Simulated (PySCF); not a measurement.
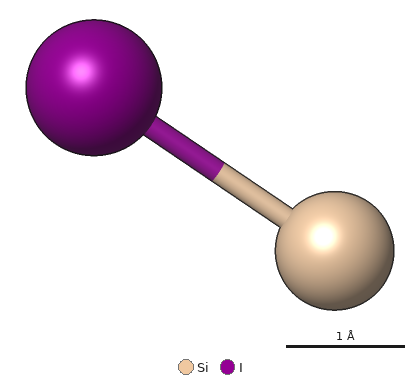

A diatomic species, drawn at its TPSS/STO-3G (UKS) bond length. Charge 0, doublet. Singly occupied orbitals: π↑. Program: PySCF 2.14.0; non-relativistic.

Give the equilibrium distance and the harmonic wavenumber with CCSD(T)/STO-3G (UHF); PBE/STO-3G (UKS); TPSS/STO-3G (UKS); r2SCAN/STO-3G (UKS).

The species is SiI.

```tsv
level	r_e (Å)	ω_e (cm⁻¹)
CCSD(T)/STO-3G (UHF)	2.491	420
PBE/STO-3G (UKS)	2.483	413
TPSS/STO-3G (UKS)	2.483	412
r2SCAN/STO-3G (UKS)	2.479	416
```

The run warned: fragment energies failed.
